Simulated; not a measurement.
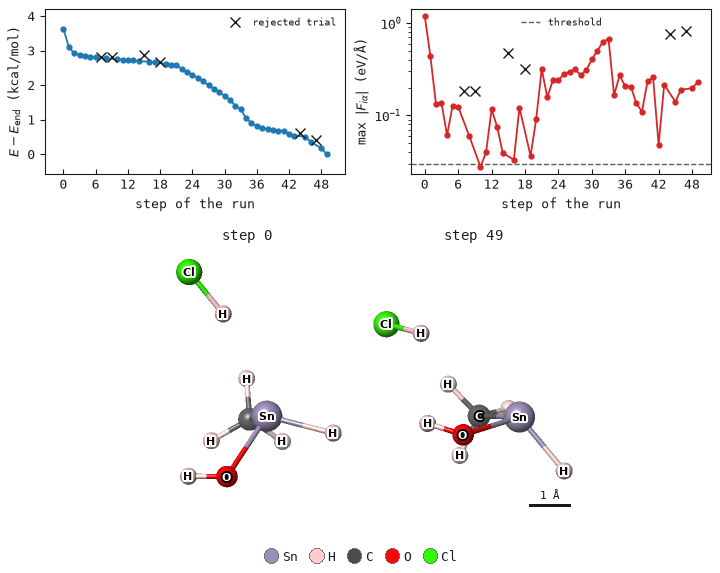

First and last geometry of a relaxation of CH$_{6}$ClOSn (multiplicity 2), with the history of the run. Style: ball-and-stick. Shown from a free direction.

The run was meant to prepare an end point of a later path (reaction) calculation, from a guessed geometry; whether the relaxed structure still is that end point isn't judged here.

Computed with UKS BHLYP/def2-SVP. Settings: collinear spin; force threshold 0.03 eV/Å; at most 50 steps.

> What do the curves and the structures tell?

The relaxation stopped without meeting its thresholds, so the last structure isn't shown to be converged. It used up its limit of 50 steps. The Cl atom moves most after the best rigid fit: 1.52 Å. Largest moves by element: Cl 1.52 Å, H 1.42 Å, O 1.09 Å, Sn 0.69 Å, C 0.12 Å. Among the contacts that change: Cl–H 1.331 → 1.290 Å, O–Sn 1.987 → 1.996 Å, H–Sn 1.724 → 1.731 Å. Bond angles that change, for instance: Sn–O–H 115.5° → 112.4°. Among other motions, groups turn about C–Sn by about 40°, O–Sn by about 30°. The energy falls by 3.63 kcal/mol in 43 accepted moves (49 points after the start). Largest force component: 1.2 eV/Å at the start, 0.23 eV/Å at the end. The line search rejected the trial steps at points 7, 9, 15, 18, 44, 47 of the run, counted from 0. The forces were under the threshold at step 10 (counted from 0), but the run went on from there. The run took 2.7 min on 4 threads of Arm Neoverse V1, with other jobs on the host, peak memory 0.33 GiB.

Limits of the set-up: the start holds two separate molecules, 2.9 Å apart at their closest, whose relative position is a soft coordinate and is computed without a dispersion correction.
